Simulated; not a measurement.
## Run report: C$_{2}$H$_{7}$FN$_{2}$Si, molecular dynamics (part 1 of 3)

System: C$_{2}$H$_{7}$FN$_{2}$Si.
Method: RKS B3LYP/def2-SVP.

It belongs to a series of runs on one base structure; here: dynamics from the highest image of the converged band.

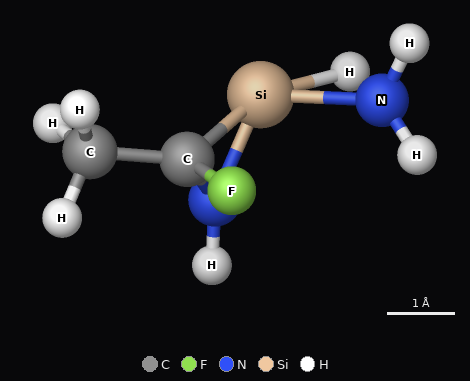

**Figure 1.** The starting structure (ball-and-stick view, seen at a tilt).

### Key numbers

- outcome: finished
- mean temperature over the second half: 975 K
- trajectory: 200 steps, 100 fs
- ensemble: nve
- temperature in the input: 100.0 K
- time step: 0.5 fs
- potential energy (last step): −15753.1696 eV
- mean-field energy (last step): −15753.1696 eV
- largest force (length of the vector) (last step): 3.568 eV/Å
- hardware: 2 threads of Arm Neoverse V1, 24 GiB of memory available, shared host
- wall time: 13 min (CPU time 26 min)
- peak memory: 0.3 GiB

So short a trajectory is not equilibrated.

### Input file
```yaml
crystal:
  periodic: [false, false, false]
  atoms:
    - { symbol: C, position_ang: [0.588405, -1.902115, 0.912152] }
    - { symbol: C, position_ang: [0.383705, -0.502225, 0.391708] }
    - { symbol: F, position_ang: [0.913045, 0.398021, 1.334171] }
    - { symbol: "N", position_ang: [0.698419, -0.171689, -0.943425] }
    - { symbol: Si, position_ang: [-0.96673, 0.250478, -0.757253] }
    - { symbol: "N", position_ang: [-1.133033, 2.121844, -0.533051] }
    - { symbol: H, position_ang: [1.669618, -2.123422, 0.989668] }
    - { symbol: H, position_ang: [0.131903, -2.638211, 0.235353] }
    - { symbol: H, position_ang: [0.148331, -2.017951, 1.914277] }
    - { symbol: H, position_ang: [1.625229, -0.099338, -1.355769] }
    - { symbol: H, position_ang: [-1.685698, 1.391079, -1.67033] }
    - { symbol: H, position_ang: [-1.97781, 2.447324, -0.055692] }
    - { symbol: H, position_ang: [-0.374984, 2.811404, -0.446907] }
basis:
  gaussian: { orbitals: def2-SVP }
hamiltonian:
  xc: b3lyp
md:
  timestep: 0.5
  n_steps: 200
  ensemble: nve
  temperature: 100.0
  initial_velocities: maxwell_boltzmann
  seed: 3811
```

Launch command:
```bash
dft run input.yaml --threads 2 --pin off --max-ram 3072MiB --backend cpu --events-out ev --progress --plain --runs-dir out
```

### Output
```
Engine: dft, aarch64-unknown-linux-gnu
Functional definition: B3LYP
  parameter a0 = 0.2
  parameter ax = 0.72
  parameter ac = 0.81
  exchange = (1 - a0 - ax)*slater_x + ax*b88_x + a0*exact_x
  correlation = (1 - ac)*vwn_rpa_c + ac*lyp_c
1348 factors; integrals over basis functions are off by at most 3.9e-4 eV
mean field evaluation 1: about -15738.4475 eV, gradient 7.9e1 eV
mean field evaluation 2: about -15712.8286 eV, gradient 1.3e2 eV
mean field evaluation 4: about -15751.6925 eV, gradient 7.8e0 eV
mean field evaluation 8: about -15751.8659 eV, gradient 3.8e-1 eV
mean field evaluation 16: about -15751.8662 eV, gradient 7.7e-5 eV
mean field -15751.86617846 eV, -578.8704050602 hartree, gradient 7.7e-5 eV, S^2 0.000000; 0 other end points of the search recorded, 0 dependent functions left out
the calculation of the forces begins
reference -15751.86644077 eV, -578.8704146996 hartree; 28, 28 occupied and 95, 95 virtual orbitals, 1348 factors
md step     0: t =     0.00 fs  T =   100.0 K  F+E_penalty+E_count = -15751.86617846 eV  E_kin = 0.142186 eV  conserved = -15751.72399247 eV  (28 SCF iters)
these checks for a lower state are left out or cut short: starts, cluster_reference, orbital_swaps, neighbouring_geometries, increment
1348 factors; integrals over basis functions are off by at most 3.9e-4 eV
mean field -15751.86092309 eV, -578.8702119289 hartree, gradient 1.0e-5 eV, S^2 0.000000; 0 other end points of the search recorded, 0 dependent functions left out
the calculation of the forces begins
reference -15751.86118560 eV, -578.8702215759 hartree; 28, 28 occupied and 95, 95 virtual orbitals, 1348 factors
md step     1: t =     0.50 fs  T =    96.4 K  F+E_penalty+E_count = -15751.86092309 eV  E_kin = 0.137069 eV  conserved = -15751.72385439 eV  (32 SCF iters)
[... from here on the SCF iterations and repeated set-up lines of each step are left out, up to the last step ...]
md step     2: t =     1.00 fs  T =    86.9 K  F+E_penalty+E_count = -15751.84709807 eV  E_kin = 0.123569 eV  conserved = -15751.72352950 eV  (31 SCF iters)
md step     3: t =     1.50 fs  T =    75.0 K  F+E_penalty+E_count = -15751.82974511 eV  E_kin = 0.106606 eV  conserved = -15751.72313861 eV  (32 SCF iters)
md step     4: t =     2.00 fs  T =    64.8 K  F+E_penalty+E_count = -15751.81496766 eV  E_kin = 0.092150 eV  conserved = -15751.72281748 eV  (26 SCF iters)
md step     5: t =     2.50 fs  T =    59.9 K  F+E_penalty+E_count = -15751.80778976 eV  E_kin = 0.085115 eV  conserved = -15751.72267518 eV  (26 SCF iters)
md step     6: t =     3.00 fs  T =    61.7 K  F+E_penalty+E_count = -15751.81044202 eV  E_kin = 0.087684 eV  conserved = -15751.72275769 eV  (25 SCF iters)
md step     7: t =     3.50 fs  T =    69.4 K  F+E_penalty+E_count = -15751.82164249 eV  E_kin = 0.098612 eV  conserved = -15751.72303069 eV  (26 SCF iters)
md step     8: t =     4.00 fs  T =    80.0 K  F+E_penalty+E_count = -15751.83714393 eV  E_kin = 0.113755 eV  conserved = -15751.72338866 eV  (32 SCF iters)
md step     9: t =     4.50 fs  T =    89.8 K  F+E_penalty+E_count = -15751.85139538 eV  E_kin = 0.127706 eV  conserved = -15751.72368938 eV  (32 SCF iters)
md step    10: t =     5.00 fs  T =    95.6 K  F+E_penalty+E_count = -15751.85977182 eV  E_kin = 0.135969 eV  conserved = -15751.72380274 eV  (32 SCF iters)
md step    11: t =     5.50 fs  T =    96.3 K  F+E_penalty+E_count = -15751.86059922 eV  E_kin = 0.136938 eV  conserved = -15751.72366093 eV  (32 SCF iters)
md step    12: t =     6.00 fs  T =    93.5 K  F+E_penalty+E_count = -15751.85617632 eV  E_kin = 0.132878 eV  conserved = -15751.72329800 eV  (32 SCF iters)
md step    13: t =     6.50 fs  T =    91.0 K  F+E_penalty+E_count = -15751.85220819 eV  E_kin = 0.129357 eV  conserved = -15751.72285159 eV  (32 SCF iters)
md step    14: t =     7.00 fs  T =    93.7 K  F+E_penalty+E_count = -15751.85566545 eV  E_kin = 0.133160 eV  conserved = -15751.72250513 eV  (32 SCF iters)
md step    15: t =     7.50 fs  T =   105.2 K  F+E_penalty+E_count = -15751.87198167 eV  E_kin = 0.149595 eV  conserved = -15751.72238716 eV  (32 SCF iters)
md step    16: t =     8.00 fs  T =   127.0 K  F+E_penalty+E_count = -15751.90310171 eV  E_kin = 0.180605 eV  conserved = -15751.72249679 eV  (32 SCF iters)
md step    17: t =     8.50 fs  T =   158.1 K  F+E_penalty+E_count = -15751.94747259 eV  E_kin = 0.224753 eV  conserved = -15751.72271970 eV  (32 SCF iters)
md step    18: t =     9.00 fs  T =   196.1 K  F+E_penalty+E_count = -15752.00175725 eV  E_kin = 0.278842 eV  conserved = -15751.72291491 eV  (30 SCF iters)
md step    19: t =     9.50 fs  T =   239.1 K  F+E_penalty+E_count = -15752.06300032 eV  E_kin = 0.340004 eV  conserved = -15751.72299652 eV  (32 SCF iters)
md step    20: t =    10.00 fs  T =   286.3 K  F+E_penalty+E_count = -15752.13002281 eV  E_kin = 0.407068 eV  conserved = -15751.72295530 eV  (32 SCF iters)
md step    21: t =    10.50 fs  T =   338.2 K  F+E_penalty+E_count = -15752.20365857 eV  E_kin = 0.480826 eV  conserved = -15751.72283256 eV  (32 SCF iters)
md step    22: t =    11.00 fs  T =   396.3 K  F+E_penalty+E_count = -15752.28617184 eV  E_kin = 0.563487 eV  conserved = -15751.72268483 eV  (32 SCF iters)
md step    23: t =    11.50 fs  T =   462.6 K  F+E_penalty+E_count = -15752.38037606 eV  E_kin = 0.657811 eV  conserved = -15751.72256530 eV  (32 SCF iters)
md step    24: t =    12.00 fs  T =   538.9 K  F+E_penalty+E_count = -15752.48876120 eV  E_kin = 0.766239 eV  conserved = -15751.72252253 eV  (31 SCF iters)
md step    25: t =    12.50 fs  T =   626.0 K  F+E_penalty+E_count = -15752.61268604 eV  E_kin = 0.890083 eV  conserved = -15751.72260283 eV  (31 SCF iters)
md step    26: t =    13.00 fs  T =   723.6 K  F+E_penalty+E_count = -15752.75163730 eV  E_kin = 1.028796 eV  conserved = -15751.72284154 eV  (31 SCF iters)
md step    27: t =    13.50 fs  T =   829.5 K  F+E_penalty+E_count = -15752.90270535 eV  E_kin = 1.179463 eV  conserved = -15751.72324192 eV  (31 SCF iters)
md step    28: t =    14.00 fs  T =   940.2 K  F+E_penalty+E_count = -15753.06059120 eV  E_kin = 1.336838 eV  conserved = -15751.72375296 eV  (31 SCF iters)
md step    29: t =    14.50 fs  T =  1050.8 K  F+E_penalty+E_count = -15753.21843020 eV  E_kin = 1.494156 eV  conserved = -15751.72427460 eV  (31 SCF iters)
md step    30: t =    15.00 fs  T =  1156.7 K  F+E_penalty+E_count = -15753.36932302 eV  E_kin = 1.644625 eV  conserved = -15751.72469828 eV  (30 SCF iters)
md step    31: t =    15.50 fs  T =  1254.0 K  F+E_penalty+E_count = -15753.50792328 eV  E_kin = 1.782954 eV  conserved = -15751.72496941 eV  (31 SCF iters)
md step    32: t =    16.00 fs  T =  1340.5 K  F+E_penalty+E_count = -15753.63116837 eV  E_kin = 1.906044 eV  conserved = -15751.72512394 eV  (31 SCF iters)
md step    33: t =    16.50 fs  T =  1415.3 K  F+E_penalty+E_count = -15753.73767550 eV  E_kin = 2.012422 eV  conserved = -15751.72525364 eV  (31 SCF iters)
md step    34: t =    17.00 fs  T =  1477.6 K  F+E_penalty+E_count = -15753.82632786 eV  E_kin = 2.100903 eV  conserved = -15751.72542535 eV  (29 SCF iters)
md step    35: t =    17.50 fs  T =  1525.9 K  F+E_penalty+E_count = -15753.89527212 eV  E_kin = 2.169655 eV  conserved = -15751.72561674 eV  (30 SCF iters)
md step    36: t =    18.00 fs  T =  1558.9 K  F+E_penalty+E_count = -15753.94222992 eV  E_kin = 2.216491 eV  conserved = -15751.72573857 eV  (30 SCF iters)
md step    37: t =    18.50 fs  T =  1575.5 K  F+E_penalty+E_count = -15753.96582217 eV  E_kin = 2.240111 eV  conserved = -15751.72571095 eV  (30 SCF iters)
md step    38: t =    19.00 fs  T =  1576.3 K  F+E_penalty+E_count = -15753.96678247 eV  E_kin = 2.241258 eV  conserved = -15751.72552461 eV  (29 SCF iters)
md step    39: t =    19.50 fs  T =  1563.4 K  F+E_penalty+E_count = -15753.94815965 eV  E_kin = 2.222921 eV  conserved = -15751.72523875 eV  (30 SCF iters)
md step    40: t =    20.00 fs  T =  1539.9 K  F+E_penalty+E_count = -15753.91447251 eV  E_kin = 2.189530 eV  conserved = -15751.72494262 eV  (30 SCF iters)
md step    41: t =    20.50 fs  T =  1509.1 K  F+E_penalty+E_count = -15753.87039182 eV  E_kin = 2.145684 eV  conserved = -15751.72470781 eV  (29 SCF iters)
md step    42: t =    21.00 fs  T =  1473.5 K  F+E_penalty+E_count = -15753.81963527 eV  E_kin = 2.095068 eV  conserved = -15751.72456750 eV  (30 SCF iters)
md step    43: t =    21.50 fs  T =  1434.7 K  F+E_penalty+E_count = -15753.76444796 eV  E_kin = 2.039935 eV  conserved = -15751.72451323 eV  (29 SCF iters)
md step    44: t =    22.00 fs  T =  1393.4 K  F+E_penalty+E_count = -15753.70571994 eV  E_kin = 1.981211 eV  conserved = -15751.72450871 eV  (30 SCF iters)
md step    45: t =    22.50 fs  T =  1349.7 K  F+E_penalty+E_count = -15753.64355701 eV  E_kin = 1.919053 eV  conserved = -15751.72450382 eV  (31 SCF iters)
md step    46: t =    23.00 fs  T =  1303.7 K  F+E_penalty+E_count = -15753.57806384 eV  E_kin = 1.853613 eV  conserved = -15751.72445049 eV  (30 SCF iters)
md step    47: t =    23.50 fs  T =  1256.0 K  F+E_penalty+E_count = -15753.51010689 eV  E_kin = 1.785794 eV  conserved = -15751.72431330 eV  (31 SCF iters)
md step    48: t =    24.00 fs  T =  1208.1 K  F+E_penalty+E_count = -15753.44186506 eV  E_kin = 1.717783 eV  conserved = -15751.72408209 eV  (31 SCF iters)
md step    49: t =    24.50 fs  T =  1162.7 K  F+E_penalty+E_count = -15753.37696921 eV  E_kin = 1.653184 eV  conserved = -15751.72378517 eV  (30 SCF iters)
md step    50: t =    25.00 fs  T =  1122.8 K  F+E_penalty+E_count = -15753.32000364 eV  E_kin = 1.596501 eV  conserved = -15751.72350302 eV  (30 SCF iters)
md step    51: t =    25.50 fs  T =  1091.4 K  F+E_penalty+E_count = -15753.27520271 eV  E_kin = 1.551848 eV  conserved = -15751.72335469 eV  (31 SCF iters)
md step    52: t =    26.00 fs  T =  1069.9 K  F+E_penalty+E_count = -15753.24463317 eV  E_kin = 1.521201 eV  conserved = -15751.72343193 eV  (31 SCF iters)
md step    53: t =    26.50 fs  T =  1057.2 K  F+E_penalty+E_count = -15753.22685445 eV  E_kin = 1.503131 eV  conserved = -15751.72372297 eV  (31 SCF iters)
md step    54: t =    27.00 fs  T =  1050.1 K  F+E_penalty+E_count = -15753.21714114 eV  E_kin = 1.493035 eV  conserved = -15751.72410596 eV  (31 SCF iters)
md step    55: t =    27.50 fs  T =  1044.4 K  F+E_penalty+E_count = -15753.20934720 eV  E_kin = 1.484922 eV  conserved = -15751.72442545 eV  (31 SCF iters)
md step    56: t =    28.00 fs  T =  1036.4 K  F+E_penalty+E_count = -15753.19825025 eV  E_kin = 1.473654 eV  conserved = -15751.72459632 eV  (31 SCF iters)
md step    57: t =    28.50 fs  T =  1024.2 K  F+E_penalty+E_count = -15753.18092405 eV  E_kin = 1.456293 eV  conserved = -15751.72463061 eV  (31 SCF iters)
md step    58: t =    29.00 fs  T =  1007.1 K  F+E_penalty+E_count = -15753.15662952 eV  E_kin = 1.432026 eV  conserved = -15751.72460386 eV  (30 SCF iters)
md step    59: t =    29.50 fs  T =   985.4 K  F+E_penalty+E_count = -15753.12572428 eV  E_kin = 1.401141 eV  conserved = -15751.72458304 eV  (31 SCF iters)
md step    60: t =    30.00 fs  T =   959.3 K  F+E_penalty+E_count = -15753.08858256 eV  E_kin = 1.363999 eV  conserved = -15751.72458364 eV  (31 SCF iters)
md step    61: t =    30.50 fs  T =   928.9 K  F+E_penalty+E_count = -15753.04527113 eV  E_kin = 1.320718 eV  conserved = -15751.72455270 eV  (30 SCF iters)
md step    62: t =    31.00 fs  T =   894.5 K  F+E_penalty+E_count = -15752.99622750 eV  E_kin = 1.271826 eV  conserved = -15751.72440181 eV  (30 SCF iters)
md step    63: t =    31.50 fs  T =   857.6 K  F+E_penalty+E_count = -15752.94349949 eV  E_kin = 1.219427 eV  conserved = -15751.72407224 eV  (30 SCF iters)
md step    64: t =    32.00 fs  T =   821.4 K  F+E_penalty+E_count = -15752.89157419 eV  E_kin = 1.167965 eV  conserved = -15751.72360925 eV  (30 SCF iters)
md step    65: t =    32.50 fs  T =   790.3 K  F+E_penalty+E_count = -15752.84680063 eV  E_kin = 1.123630 eV  conserved = -15751.72317028 eV  (30 SCF iters)
md step    66: t =    33.00 fs  T =   768.2 K  F+E_penalty+E_count = -15752.81527157 eV  E_kin = 1.092328 eV  conserved = -15751.72294388 eV  (30 SCF iters)
md step    67: t =    33.50 fs  T =   757.6 K  F+E_penalty+E_count = -15752.80026542 eV  E_kin = 1.077241 eV  conserved = -15751.72302480 eV  (30 SCF iters)
md step    68: t =    34.00 fs  T =   757.8 K  F+E_penalty+E_count = -15752.80090000 eV  E_kin = 1.077538 eV  conserved = -15751.72336188 eV  (30 SCF iters)
md step    69: t =    34.50 fs  T =   765.8 K  F+E_penalty+E_count = -15752.81267863 eV  E_kin = 1.088852 eV  conserved = -15751.72382649 eV  (30 SCF iters)
md step    70: t =    35.00 fs  T =   777.0 K  F+E_penalty+E_count = -15752.82908723 eV  E_kin = 1.104782 eV  conserved = -15751.72430504 eV  (30 SCF iters)
md step    71: t =    35.50 fs  T =   786.5 K  F+E_penalty+E_count = -15752.84307130 eV  E_kin = 1.118347 eV  conserved = -15751.72472416 eV  (30 SCF iters)
md step    72: t =    36.00 fs  T =   789.9 K  F+E_penalty+E_count = -15752.84811062 eV  E_kin = 1.123092 eV  conserved = -15751.72501888 eV  (30 SCF iters)
md step    73: t =    36.50 fs  T =   783.6 K  F+E_penalty+E_count = -15752.83929815 eV  E_kin = 1.114173 eV  conserved = -15751.72512476 eV  (30 SCF iters)
md step    74: t =    37.00 fs  T =   766.2 K  F+E_penalty+E_count = -15752.81448135 eV  E_kin = 1.089478 eV  conserved = -15751.72500307 eV  (30 SCF iters)
md step    75: t =    37.50 fs  T =   738.7 K  F+E_penalty+E_count = -15752.77498154 eV  E_kin = 1.050305 eV  conserved = -15751.72467622 eV  (30 SCF iters)
md step    76: t =    38.00 fs  T =   704.1 K  F+E_penalty+E_count = -15752.72538306 eV  E_kin = 1.001161 eV  conserved = -15751.72422160 eV  (31 SCF iters)
md step    77: t =    38.50 fs  T =   667.2 K  F+E_penalty+E_count = -15752.67242462 eV  E_kin = 0.948686 eV  conserved = -15751.72373910 eV  (31 SCF iters)
md step    78: t =    39.00 fs  T =   633.1 K  F+E_penalty+E_count = -15752.62346597 eV  E_kin = 0.900149 eV  conserved = -15751.72331742 eV  (28 SCF iters)
md step    79: t =    39.50 fs  T =   606.3 K  F+E_penalty+E_count = -15752.58505941 eV  E_kin = 0.862043 eV  conserved = -15751.72301610 eV  (31 SCF iters)
md step    80: t =    40.00 fs  T =   590.1 K  F+E_penalty+E_count = -15752.56194640 eV  E_kin = 0.839084 eV  conserved = -15751.72286193 eV  (30 SCF iters)
md step    81: t =    40.50 fs  T =   586.4 K  F+E_penalty+E_count = -15752.55657547 eV  E_kin = 0.833725 eV  conserved = -15751.72285083 eV  (31 SCF iters)
md step    82: t =    41.00 fs  T =   595.1 K  F+E_penalty+E_count = -15752.56912778 eV  E_kin = 0.846176 eV  conserved = -15751.72295158 eV  (31 SCF iters)
md step    83: t =    41.50 fs  T =   615.3 K  F+E_penalty+E_count = -15752.59800518 eV  E_kin = 0.874897 eV  conserved = -15751.72310862 eV  (31 SCF iters)
md step    84: t =    42.00 fs  T =   645.2 K  F+E_penalty+E_count = -15752.64070245 eV  E_kin = 0.917447 eV  conserved = -15751.72325496 eV  (32 SCF iters)
md step    85: t =    42.50 fs  T =   683.3 K  F+E_penalty+E_count = -15752.69484315 eV  E_kin = 0.971504 eV  conserved = -15751.72333927 eV  (31 SCF iters)
md step    86: t =    43.00 fs  T =   728.3 K  F+E_penalty+E_count = -15752.75896352 eV  E_kin = 1.035606 eV  conserved = -15751.72335717 eV  (31 SCF iters)
md step    87: t =    43.50 fs  T =   780.1 K  F+E_penalty+E_count = -15752.83257513 eV  E_kin = 1.109212 eV  conserved = -15751.72336358 eV  (31 SCF iters)
md step    88: t =    44.00 fs  T =   838.3 K  F+E_penalty+E_count = -15752.91534991 eV  E_kin = 1.191906 eV  conserved = -15751.72344343 eV  (31 SCF iters)
md step    89: t =    44.50 fs  T =   901.8 K  F+E_penalty+E_count = -15753.00589507 eV  E_kin = 1.282248 eV  conserved = -15751.72364700 eV  (31 SCF iters)
md step    90: t =    45.00 fs  T =   968.5 K  F+E_penalty+E_count = -15753.10103694 eV  E_kin = 1.377092 eV  conserved = -15751.72394500 eV  (31 SCF iters)
md step    91: t =    45.50 fs  T =  1035.3 K  F+E_penalty+E_count = -15753.19624832 eV  E_kin = 1.472004 eV  conserved = -15751.72424386 eV  (31 SCF iters)
md step    92: t =    46.00 fs  T =  1099.0 K  F+E_penalty+E_count = -15753.28700609 eV  E_kin = 1.562563 eV  conserved = -15751.72444344 eV  (30 SCF iters)
md step    93: t =    46.50 fs  T =  1157.5 K  F+E_penalty+E_count = -15753.37024324 eV  E_kin = 1.645757 eV  conserved = -15751.72448613 eV  (30 SCF iters)
md step    94: t =    47.00 fs  T =  1210.2 K  F+E_penalty+E_count = -15753.44515714 eV  E_kin = 1.720784 eV  conserved = -15751.72437286 eV  (30 SCF iters)
md step    95: t =    47.50 fs  T =  1258.2 K  F+E_penalty+E_count = -15753.51315227 eV  E_kin = 1.789007 eV  conserved = -15751.72414556 eV  (30 SCF iters)
md step    96: t =    48.00 fs  T =  1303.4 K  F+E_penalty+E_count = -15753.57715126 eV  E_kin = 1.853276 eV  conserved = -15751.72387550 eV  (29 SCF iters)
md step    97: t =    48.50 fs  T =  1348.1 K  F+E_penalty+E_count = -15753.64053454 eV  E_kin = 1.916879 eV  conserved = -15751.72365531 eV  (30 SCF iters)
md step    98: t =    49.00 fs  T =  1394.1 K  F+E_penalty+E_count = -15753.70586115 eV  E_kin = 1.982274 eV  conserved = -15751.72358701 eV  (30 SCF iters)
md step    99: t =    49.50 fs  T =  1441.6 K  F+E_penalty+E_count = -15753.77356081 eV  E_kin = 2.049810 eV  conserved = -15751.72375098 eV  (29 SCF iters)
md step   100: t =    50.00 fs  T =  1488.8 K  F+E_penalty+E_count = -15753.84100660 eV  E_kin = 2.116851 eV  conserved = -15751.72415568 eV  (29 SCF iters)
md step   101: t =    50.50 fs  T =  1531.7 K  F+E_penalty+E_count = -15753.90258666 eV  E_kin = 2.177881 eV  conserved = -15751.72470581 eV  (29 SCF iters)
md step   102: t =    51.00 fs  T =  1565.5 K  F+E_penalty+E_count = -15753.95111889 eV  E_kin = 2.225886 eV  conserved = -15751.72523314 eV  (29 SCF iters)
```
